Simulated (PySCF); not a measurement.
**Run report: C$_{2}$H$_{7}$F$_{3}$GaN, geometry relaxation**

- system: C$_{2}$H$_{7}$F$_{3}$GaN (Ga(NHMe2)F3)
- method: PBE0-D3(BJ)/def2-SVP geometry optimisation, gas phase (PySCF 2.14.0)

It belongs to a series of runs on one base structure; here: donor: NH3 to NHMe2.

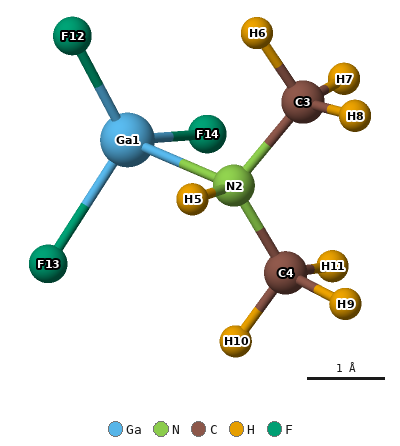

*The starting structure (ball-and-stick view, seen at a tilt; atoms are numbered from 1 in the order of the input). Sticks mark near contacts.*

Bond lengths as drawn: C–H 1.05 to 1.17 Å, C–N 1.35 to 1.43 Å, F–Ga 1.70 to 1.91 Å, Ga–N 2.07 Å and H–N 1.01 Å.

The input:
```
{"job": {"xc": "PBE0", "basis": "def2-SVP", "d3": "d3bj", "grid": 1, "maxiter": 40, "shake": 0.03, "kind": "geom"}, "charge": 0, "multiplicity": 1}
Ga     0.214630     0.222070    -1.793480
N      0.155150     0.304960     0.277930
C      0.894730    -0.804350     0.791950
C     -1.092830     0.344220     0.803760
H      0.622280     1.168250     0.528600
H      1.952980    -0.743550     0.399280
H      0.521610    -1.739280     0.502040
H      1.046500    -0.746370     1.894810
H     -1.198190     0.416330     1.963990
H     -1.737220     1.182760     0.426110
H     -1.729780    -0.582790     0.527140
F      1.881510     0.293020    -2.107020
F     -0.784610     1.818970    -2.123210
F     -0.766180    -1.178070    -2.048680
```

The first line tells a small driver script what to run in PySCF; the rest is the geometry in Å.

Launched with:
```bash
OMP_NUM_THREADS=1 python <driver script> task.json out
```

The program's output:
```
step   0  E = -2358.42203394  max force = 0.135557
step   1  E = -2358.45366440  max force = 0.026265
step   2  E = -2358.45580072  max force = 0.008790
step   3  E = -2358.45619946  max force = 0.002750
step   4  E = -2358.45628835  max force = 0.001604
step   5  E = -2358.45632777  max force = 0.001220
step   6  E = -2358.45635666  max force = 0.000811
step   7  E = -2358.45638481  max force = 0.000592
step   8  E = -2358.45641601  max force = 0.000729
step   9  E = -2358.45644340  max force = 0.000742
step  10  E = -2358.45646240  max force = 0.000603
step  11  E = -2358.45647419  max force = 0.000613
step  12  E = -2358.45647786  max force = 0.000634
step  13  E = -2358.45647625  max force = 0.000538
step  14  E = -2358.45647650  max force = 0.000386
optimisation converged
```

Trajectory as extended XYZ (Å, eV, eV/Å), 15 frames, from step=0 to step=14:
```
14
Properties=species:S:1:pos:R:3:forces:R:3 step=0 energy=-64175.93236
Ga    0.2146    0.2221   -1.7935   -3.0668   3.0407   0.1193
N     0.1552    0.3050    0.2779    2.5842   0.1641  -1.4444
C     0.8947   -0.8044    0.7920    3.8925   1.0567   1.1278
C    -1.0928    0.3442    0.8038   -6.9706  -0.3697   2.4475
H     0.6223    1.1683    0.5286    0.4624   0.3165  -0.1130
H     1.9530   -0.7436    0.3993   -0.8701  -0.1198   0.0580
H     0.5216   -1.7393    0.5020   -1.0985  -1.5936  -0.5397
H     1.0465   -0.7464    1.8948   -0.5325  -0.1340  -0.2929
H    -1.1982    0.4163    1.9640    0.7249  -0.1554  -1.5786
H    -1.7372    1.1828    0.4261    0.7944  -0.3326  -0.0420
H    -1.7298   -0.5828    0.5271    1.1782   1.1128   0.2508
F     1.8815    0.2930   -2.1070    1.6232  -0.0450  -0.3387
F    -0.7846    1.8190   -2.1232    1.5040  -2.2195   0.4948
F    -0.7662   -1.1781   -2.0487   -0.2256  -0.7212  -0.1489
14
Properties=species:S:1:pos:R:3:forces:R:3 step=1 energy=-64176.79307
Ga    0.1625    0.2467   -1.7729   -0.5054   0.5006   0.4033
N     0.1564    0.3095    0.2891    0.9469   0.0337  -0.4645
C     0.9688   -0.8051    0.7842    0.3162  -0.1329   0.3023
C    -1.1825    0.3598    0.8110   -1.3506   0.0122   0.5919
H     0.6433    1.1811    0.5140   -0.0992  -0.0005  -0.0463
H     1.9850   -0.7618    0.3598   -0.2009   0.1143  -0.1683
H     0.5082   -1.7518    0.4737   -0.0494  -0.0111   0.0377
H     1.0777   -0.7746    1.8814   -0.1905  -0.0715   0.0077
H    -1.2227    0.4328    1.9129    0.2297   0.0074  -0.0362
H    -1.7497    1.2079    0.3992    0.3115   0.0672  -0.1346
H    -1.7556   -0.5364    0.5329    0.2463  -0.1205  -0.1476
F     1.8715    0.3239   -2.1158    0.2850  -0.1371  -0.1047
F    -0.7272    1.7506   -2.0172    0.0256  -0.0686  -0.1323
F    -0.7551   -1.2264   -2.0091    0.0349  -0.1932  -0.1083
14
Properties=species:S:1:pos:R:3:forces:R:3 step=2 energy=-64176.85120
Ga    0.1422    0.2620   -1.7592   -0.0575   0.0386   0.2494
N     0.1655    0.3131    0.2967    0.4520  -0.0786  -0.2183
C     0.9705   -0.8086    0.7990   -0.0519  -0.0295   0.0268
C    -1.1914    0.3584    0.8217   -0.3291   0.0593   0.0572
H     0.6447    1.1888    0.5177   -0.0322  -0.0080   0.0236
H     1.9682   -0.7496    0.3488    0.0601  -0.0328  -0.0399
H     0.4946   -1.7496    0.4825    0.0474   0.0652   0.0197
H     1.0566   -0.7903    1.8973   -0.0393  -0.0002  -0.0060
H    -1.2054    0.4303    1.9192    0.0290   0.0076   0.0673
H    -1.7090    1.2204    0.3833   -0.0286   0.0360  -0.0085
H    -1.7222   -0.5507    0.5139   -0.0148  -0.0570  -0.0407
F     1.8591    0.3134   -2.1261    0.0086  -0.1059  -0.0072
F    -0.7406    1.7499   -2.0445   -0.1129   0.1446  -0.0898
F    -0.7522   -1.2314   -2.0070    0.0693  -0.0392  -0.0338
14
Properties=species:S:1:pos:R:3:forces:R:3 step=3 energy=-64176.86205
Ga    0.1304    0.2704   -1.7463   -0.0517   0.1414   0.0612
N     0.1739    0.3150    0.2965    0.1354  -0.0164  -0.0925
C     0.9768   -0.8097    0.7993   -0.1019   0.0056  -0.0161
C    -1.1960    0.3615    0.8205    0.0289  -0.0166  -0.0107
H     0.6500    1.1908    0.5216   -0.0104   0.0020   0.0391
H     1.9764   -0.7567    0.3486    0.0090  -0.0092   0.0125
H     0.4974   -1.7463    0.4798    0.0320   0.0211  -0.0067
H     1.0477   -0.7942    1.8981    0.0220   0.0071   0.0029
H    -1.2017    0.4269    1.9199   -0.0277  -0.0020  -0.0010
H    -1.7059    1.2294    0.3823   -0.0248  -0.0042   0.0155
H    -1.7173   -0.5507    0.4996   -0.0284   0.0172   0.0099
F     1.8489    0.2942   -2.1210   -0.0340  -0.0564   0.0023
F    -0.7550    1.7615   -2.0618    0.0178  -0.0862  -0.0021
F    -0.7451   -1.2359   -1.9939    0.0336  -0.0033  -0.0142
14
Properties=species:S:1:pos:R:3:forces:R:3 step=4 energy=-64176.86447
Ga    0.1261    0.2758   -1.7390    0.0124   0.0295  -0.0121
N     0.1795    0.3182    0.2967   -0.0272   0.0101   0.0086
C     0.9783   -0.8092    0.7974   -0.0386   0.0060  -0.0100
C    -1.1950    0.3628    0.8197    0.0825  -0.0075  -0.0254
H     0.6537    1.1931    0.5295   -0.0037  -0.0031   0.0301
H     1.9796   -0.7564    0.3502    0.0049  -0.0018   0.0158
H     0.5018   -1.7438    0.4713    0.0024  -0.0023  -0.0130
H     1.0459   -0.7983    1.8965    0.0174   0.0068  -0.0006
H    -1.2041    0.4210    1.9195   -0.0112  -0.0046  -0.0065
H    -1.7042    1.2342    0.3873   -0.0101  -0.0045   0.0097
H    -1.7187   -0.5456    0.4916   -0.0073   0.0117   0.0043
F     1.8430    0.2837   -2.1205   -0.0099  -0.0262   0.0025
F    -0.7643    1.7559   -2.0696   -0.0213   0.0012  -0.0038
F    -0.7409   -1.2353   -1.9872    0.0098  -0.0153   0.0004
14
Properties=species:S:1:pos:R:3:forces:R:3 step=5 energy=-64176.86555
Ga    0.1245    0.2791   -1.7371    0.0100   0.0188  -0.0303
N     0.1821    0.3219    0.2977   -0.0627   0.0298   0.0312
C     0.9778   -0.8082    0.7949    0.0079  -0.0108  -0.0047
C    -1.1929    0.3632    0.8197    0.0468   0.0023  -0.0187
H     0.6548    1.1954    0.5391    0.0026  -0.0066   0.0104
H     1.9813   -0.7546    0.3527    0.0022   0.0035   0.0040
H     0.5031   -1.7407    0.4611   -0.0052  -0.0047  -0.0057
H     1.0443   -0.8024    1.8941    0.0003   0.0023   0.0000
H    -1.2047    0.4130    1.9196    0.0014  -0.0044   0.0029
H    -1.7036    1.2374    0.3947    0.0011   0.0008   0.0018
H    -1.7182   -0.5414    0.4851    0.0000  -0.0034  -0.0036
F     1.8404    0.2795   -2.1212    0.0018  -0.0060  -0.0003
F    -0.7744    1.7523   -2.0770   -0.0068  -0.0110   0.0052
F    -0.7338   -1.2384   -1.9803    0.0006  -0.0106   0.0080
14
Properties=species:S:1:pos:R:3:forces:R:3 step=6 energy=-64176.86633
Ga    0.1240    0.2817   -1.7365    0.0183  -0.0048  -0.0176
N     0.1831    0.3264    0.2994   -0.0417   0.0272   0.0218
C     0.9772   -0.8069    0.7916    0.0271  -0.0169   0.0002
C    -1.1912    0.3633    0.8200   -0.0015   0.0026  -0.0008
H     0.6547    1.1982    0.5486    0.0080  -0.0060  -0.0053
H     1.9826   -0.7511    0.3537   -0.0044   0.0062  -0.0027
H     0.5034   -1.7370    0.4497   -0.0034  -0.0012   0.0004
H     1.0417   -0.8071    1.8910   -0.0079  -0.0026   0.0003
H    -1.2046    0.4038    1.9205    0.0034  -0.0040  -0.0004
H    -1.7031    1.2404    0.4025    0.0050   0.0005  -0.0003
H    -1.7168   -0.5386    0.4779    0.0049  -0.0021  -0.0032
F     1.8394    0.2818   -2.1225    0.0044   0.0071  -0.0024
F    -0.7866    1.7453   -2.0824   -0.0082   0.0004   0.0010
F    -0.7231   -1.2440   -1.9704   -0.0037  -0.0064   0.0092
14
Properties=species:S:1:pos:R:3:forces:R:3 step=7 energy=-64176.86710
Ga    0.1249    0.2830   -1.7358    0.0130  -0.0115  -0.0014
N     0.1832    0.3312    0.3015   -0.0084   0.0099   0.0060
C     0.9772   -0.8051    0.7884    0.0204  -0.0120   0.0020
C    -1.1907    0.3631    0.8206   -0.0304   0.0071   0.0091
H     0.6542    1.2015    0.5566    0.0093  -0.0031  -0.0126
H     1.9835   -0.7456    0.3533   -0.0015   0.0045  -0.0043
H     0.5042   -1.7329    0.4385    0.0007   0.0021   0.0026
H     1.0390   -0.8123    1.8879   -0.0086  -0.0025  -0.0001
H    -1.2055    0.3944    1.9213    0.0036  -0.0024   0.0011
H    -1.7032    1.2430    0.4100    0.0032   0.0003  -0.0013
H    -1.7152   -0.5364    0.4708    0.0039  -0.0038  -0.0038
F     1.8397    0.2906   -2.1241    0.0004   0.0144  -0.0020
F    -0.8023    1.7345   -2.0882   -0.0022  -0.0009  -0.0021
F    -0.7085   -1.2527   -1.9576   -0.0034  -0.0021   0.0067
14
Properties=species:S:1:pos:R:3:forces:R:3 step=8 energy=-64176.86795
Ga    0.1264    0.2825   -1.7349    0.0030  -0.0156   0.0136
N     0.1826    0.3361    0.3035    0.0232  -0.0096  -0.0099
C     0.9780   -0.8023    0.7856    0.0002  -0.0010   0.0031
C    -1.1913    0.3629    0.8211   -0.0375   0.0064   0.0142
H     0.6530    1.2055    0.5623    0.0074   0.0004  -0.0129
H     1.9851   -0.7380    0.3532    0.0011   0.0028  -0.0014
H     0.5067   -1.7281    0.4282    0.0050   0.0034   0.0021
H     1.0362   -0.8163    1.8852   -0.0033  -0.0004   0.0006
H    -1.2070    0.3856    1.9221    0.0014  -0.0006  -0.0007
H    -1.7046    1.2451    0.4165    0.0007  -0.0014  -0.0013
H    -1.7137   -0.5350    0.4638    0.0018  -0.0015  -0.0011
F     1.8403    0.3065   -2.1258   -0.0029   0.0158  -0.0012
F    -0.8228    1.7175   -2.0954    0.0011   0.0002  -0.0067
F    -0.6885   -1.2657   -1.9422   -0.0012   0.0012   0.0014
14
Properties=species:S:1:pos:R:3:forces:R:3 step=9 energy=-64176.86869
Ga    0.1276    0.2793   -1.7344   -0.0110  -0.0130   0.0189
N     0.1817    0.3397    0.3045    0.0381  -0.0233  -0.0183
C     0.9796   -0.7983    0.7851   -0.0183   0.0087   0.0028
C    -1.1927    0.3627    0.8213   -0.0220   0.0054   0.0109
H     0.6512    1.2095    0.5631    0.0028   0.0029  -0.0076
H     1.9872   -0.7292    0.3549    0.0033   0.0009   0.0034
H     0.5113   -1.7239    0.4232    0.0070   0.0036   0.0007
H     1.0344   -0.8160    1.8848    0.0027   0.0029   0.0004
H    -1.2087    0.3806    1.9224   -0.0010   0.0011  -0.0003
H    -1.7069    1.2456    0.4197   -0.0029  -0.0017  -0.0013
H    -1.7128   -0.5349    0.4598   -0.0011  -0.0008   0.0014
F     1.8403    0.3255   -2.1278   -0.0043   0.0111   0.0001
F    -0.8439    1.6968   -2.1043    0.0047  -0.0012  -0.0077
F    -0.6677   -1.2812   -1.9289    0.0020   0.0035  -0.0034
14
Properties=species:S:1:pos:R:3:forces:R:3 step=10 energy=-64176.86921
Ga    0.1275    0.2729   -1.7349   -0.0208  -0.0061   0.0144
N     0.1805    0.3410    0.3035    0.0310  -0.0232  -0.0173
C     0.9817   -0.7934    0.7877   -0.0271   0.0136   0.0016
C    -1.1944    0.3627    0.8209    0.0046   0.0016   0.0021
H     0.6490    1.2128    0.5576   -0.0024   0.0039   0.0005
H     1.9899   -0.7210    0.3593    0.0049  -0.0001   0.0063
H     0.5177   -1.7212    0.4262    0.0058   0.0017  -0.0009
H     1.0339   -0.8093    1.8875    0.0067   0.0046   0.0011
H    -1.2096    0.3823    1.9220   -0.0028   0.0024  -0.0010
H    -1.7100    1.2439    0.4175   -0.0042  -0.0024  -0.0009
H    -1.7122   -0.5368    0.4609   -0.0028   0.0009   0.0040
F     1.8389    0.3417   -2.1301   -0.0026   0.0020   0.0011
F    -0.8604    1.6769   -2.1132    0.0046  -0.0020  -0.0053
F    -0.6520   -1.2965   -1.9218    0.0050   0.0029  -0.0057
14
Properties=species:S:1:pos:R:3:forces:R:3 step=11 energy=-64176.86953
Ga    0.1252    0.2622   -1.7369   -0.0208   0.0035   0.0014
N     0.1794    0.3408    0.3003    0.0053  -0.0103  -0.0059
C     0.9848   -0.7864    0.7937   -0.0191   0.0118  -0.0002
C    -1.1957    0.3631    0.8197    0.0315  -0.0018  -0.0087
H     0.6459    1.2163    0.5454   -0.0062   0.0027   0.0080
H     1.9938   -0.7117    0.3674    0.0031  -0.0001   0.0063
H     0.5268   -1.7191    0.4377    0.0018  -0.0008  -0.0016
H     1.0349   -0.7943    1.8938    0.0067   0.0047   0.0009
H    -1.2091    0.3913    1.9205   -0.0032   0.0034  -0.0004
H    -1.7140    1.2396    0.4097   -0.0042  -0.0017  -0.0009
H    -1.7114   -0.5408    0.4677   -0.0029   0.0008   0.0051
F     1.8350    0.3542   -2.1335    0.0016  -0.0090   0.0011
F    -0.8750    1.6554   -2.1234    0.0002  -0.0031  -0.0001
F    -0.6399   -1.3144   -1.9189    0.0063   0.0000  -0.0050
14
Properties=species:S:1:pos:R:3:forces:R:3 step=12 energy=-64176.86963
Ga    0.1211    0.2510   -1.7395   -0.0095   0.0081  -0.0090
N     0.1789    0.3409    0.2966   -0.0165   0.0053   0.0051
C     0.9880   -0.7785    0.7998   -0.0018   0.0044  -0.0007
C    -1.1957    0.3639    0.8183    0.0326  -0.0031  -0.0117
H     0.6426    1.2202    0.5335   -0.0052   0.0007   0.0083
H     1.9980   -0.7025    0.3757    0.0004   0.0007   0.0024
H     0.5357   -1.7163    0.4502   -0.0013  -0.0019  -0.0002
H     1.0366   -0.7775    1.9000    0.0029   0.0029   0.0006
H    -1.2073    0.4025    1.9188   -0.0016   0.0036   0.0000
H    -1.7176    1.2348    0.4009   -0.0022  -0.0012  -0.0012
H    -1.7095   -0.5448    0.4762   -0.0010  -0.0002   0.0046
F     1.8297    0.3578   -2.1381    0.0037  -0.0137   0.0005
F    -0.8876    1.6361   -2.1328   -0.0040  -0.0035   0.0038
F    -0.6322   -1.3315   -1.9166    0.0034  -0.0023  -0.0025
14
Properties=species:S:1:pos:R:3:forces:R:3 step=13 energy=-64176.86959
Ga    0.1155    0.2376   -1.7429    0.0064   0.0100  -0.0146
N     0.1785    0.3417    0.2923   -0.0277   0.0183   0.0111
C     0.9922   -0.7688    0.8065    0.0165  -0.0040  -0.0014
C    -1.1947    0.3654    0.8169    0.0156  -0.0038  -0.0078
H     0.6388    1.2252    0.5203   -0.0021  -0.0011   0.0040
H     2.0026   -0.6920    0.3836   -0.0024   0.0012  -0.0027
H     0.5454   -1.7124    0.4653   -0.0031  -0.0014   0.0020
H     1.0403   -0.7568    1.9067   -0.0018   0.0005  -0.0001
H    -1.2042    0.4177    1.9169    0.0009   0.0034   0.0004
H    -1.7218    1.2285    0.3900    0.0006  -0.0004  -0.0019
H    -1.7062   -0.5496    0.4881    0.0018  -0.0010   0.0026
F     1.8231    0.3517   -2.1443    0.0029  -0.0143   0.0006
F    -0.8990    1.6168   -2.1420   -0.0066  -0.0029   0.0059
F    -0.6299   -1.3489   -1.9141   -0.0007  -0.0043   0.0018
14
Properties=species:S:1:pos:R:3:forces:R:3 step=14 energy=-64176.86959
Ga    0.1124    0.2309   -1.7445    0.0132   0.0069  -0.0112
N     0.1784    0.3432    0.2905   -0.0199   0.0171   0.0091
C     0.9945   -0.7636    0.8086    0.0196  -0.0063  -0.0016
C    -1.1937    0.3666    0.8165   -0.0023  -0.0029  -0.0012
H     0.6371    1.2284    0.5149   -0.0004  -0.0010  -0.0004
H     2.0045   -0.6867    0.3849   -0.0027   0.0010  -0.0046
H     0.5492   -1.7095    0.4716   -0.0023  -0.0001   0.0030
H     1.0435   -0.7469    1.9087   -0.0032  -0.0002  -0.0002
H    -1.2023    0.4256    1.9162    0.0020   0.0031   0.0004
H    -1.7237    1.2258    0.3852    0.0015   0.0000  -0.0020
H    -1.7038   -0.5515    0.4942    0.0026  -0.0014   0.0012
F     1.8200    0.3409   -2.1473    0.0008  -0.0102   0.0003
F    -0.9028    1.6091   -2.1456   -0.0052  -0.0021   0.0036
F    -0.6325   -1.3562   -1.9107   -0.0037  -0.0039   0.0035
```

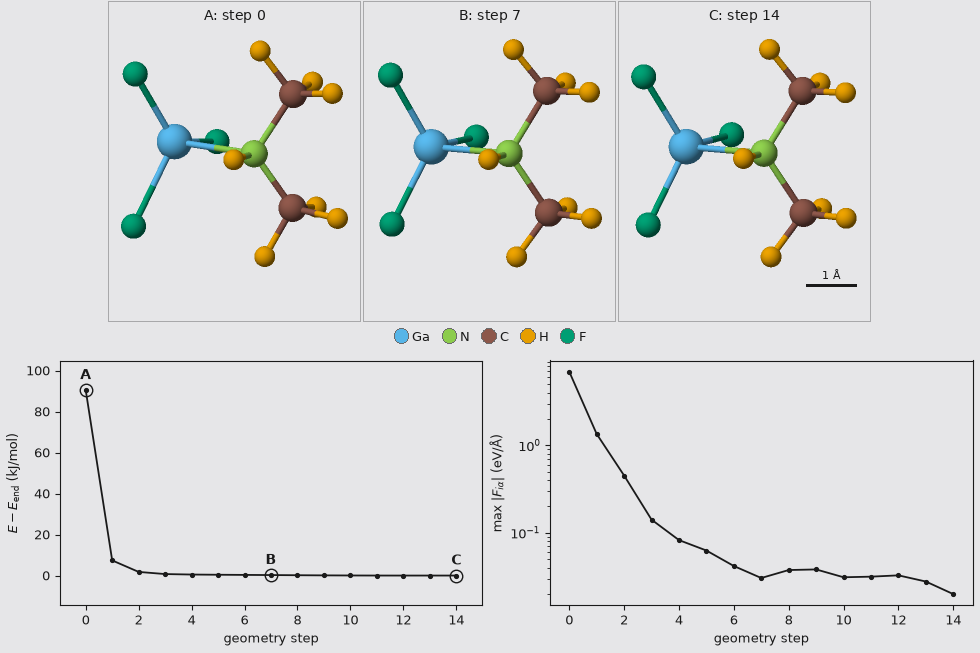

*Frames of the relaxation (ball-and-stick view, seen at a tilt) above the curves, on which the letters mark them (steps are counted from 0).*

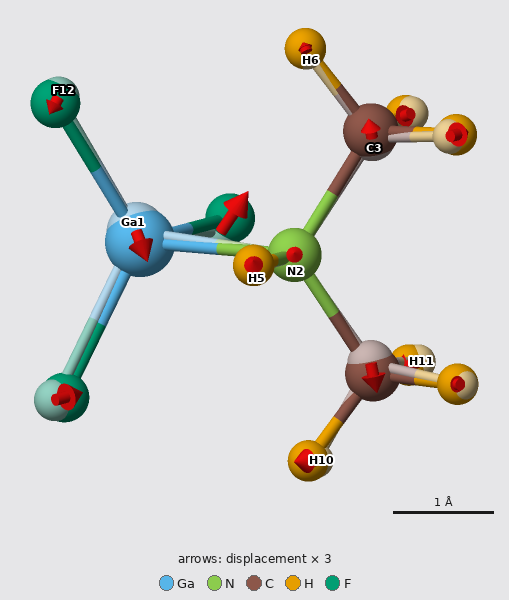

*Start (faint) and end (solid) with the displacements as red arrows, magnified 3 times (ball-and-stick view, seen at a tilt). The two geometries are laid on each other by the best rigid fit.*

F14 moves most after the best rigid fit: 0.17 Å. By element the largest moves are F 0.17 Å, Ga 0.11 Å, C 0.10 Å, H 0.10 Å, N 0.05 Å. Distances before and after: Ga1–F13 1.912 → 1.758 Å, N2–C4 1.355 → 1.470 Å, C4–H9 1.167 → 1.101 Å, Ga1–F12 1.698 → 1.758 Å. Among the angles that change: F12–Ga1–F14 124.3° → 116.5°, H6–C3–H8 102.3° → 110.1°, H10–C4–H11 101.6° → 108.3°. Over 14 geometry steps the energy falls by 90.4 kJ/mol. Largest force component: 7 eV/Å at the start, 0.02 eV/Å at the end. (Atoms are counted from 1 in the order of the input.)

Key numbers:

```tsv
quantity	value
outcome	converged
total energy	−2358.456477 hartree
dipole moment	6.52 D
point group	C1
hardware	1 CPU thread, shared host
wall time	2.8 min
peak memory	0.59 GiB
```

Hardware used: one thread of Arm Neoverse V1. The machine was shared with other jobs.
